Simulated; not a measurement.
# Structure: WSi₂N₄ bilayer

WSi₂N₄ bilayer; a = 2.889 Å in the plane. The picture shows the structure after relaxing cell and atoms with PBE with D4 dispersion.

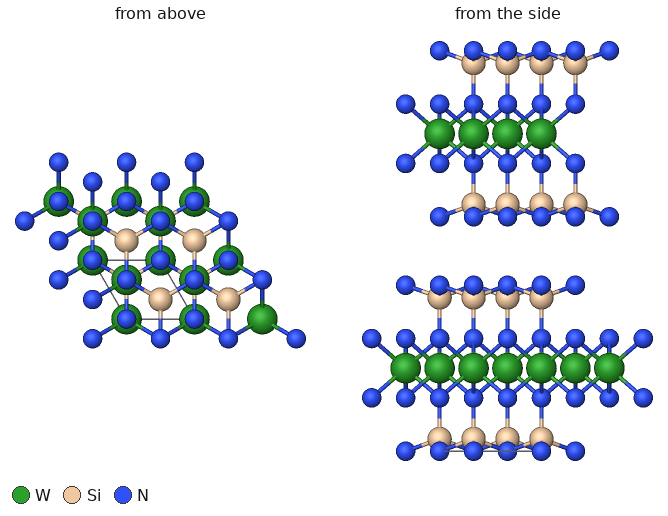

Two layers lie on one another. The gap between them, from the highest nuclei of one to the lowest of the next, measures 2.91 Å, and no bonds cross it. The closest atoms on its two sides are 3.36 Å apart. Around each W lie six N, at the corners of a regular trigonal prism, 2.09 Å away. Around each Si lie four N, at the corners of a tetrahedron, 1.75 Å away. Seen from above, the lower neighbours of W hide right under the upper ones, as in any trigonal prism that stands upright.

The run (cell relaxation, PBE-D4, Si2WN4, 14 atoms, k-mesh 12×12×1, cutoff 420 eV) took 89 s on 4 threads of Intel Xeon 6975P-C (Granite Rapids), shared host.
